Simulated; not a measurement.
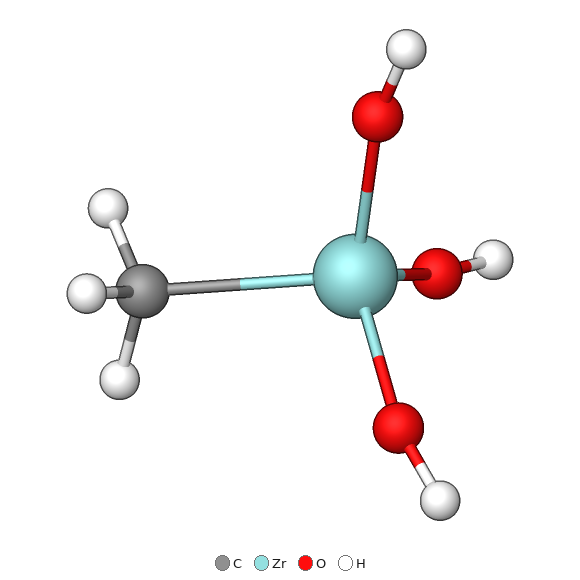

The species is neutral and a spin singlet. Harmonic vibrations computed with RKS PBE0-D4/def2-TZVP, core potentials on Zr at a stationary point of the same level.

How many imaginary frequencies does it have?

Answer. A minimum: no imaginary frequency, and the lowest mode lies at 57 cm⁻¹.

List the wavenumbers.

Answer. 27 modes: 57, 97, 148, 148, 152, 168, 168, 237, 238, 284, 284, 323, 507, 527, 528, 706, 708, 708, 1168, 1423, 1423, 3017, 3104, 3104, 4010, 4010, 4014 cm⁻¹.

A run of the PBE0-D4/def2-TZVP vibrational analysis behind this (11 atoms in its input) took 2.7 min of wall time on 4 threads of Arm Neoverse V1. The host was shared with other jobs. The program was a development build.
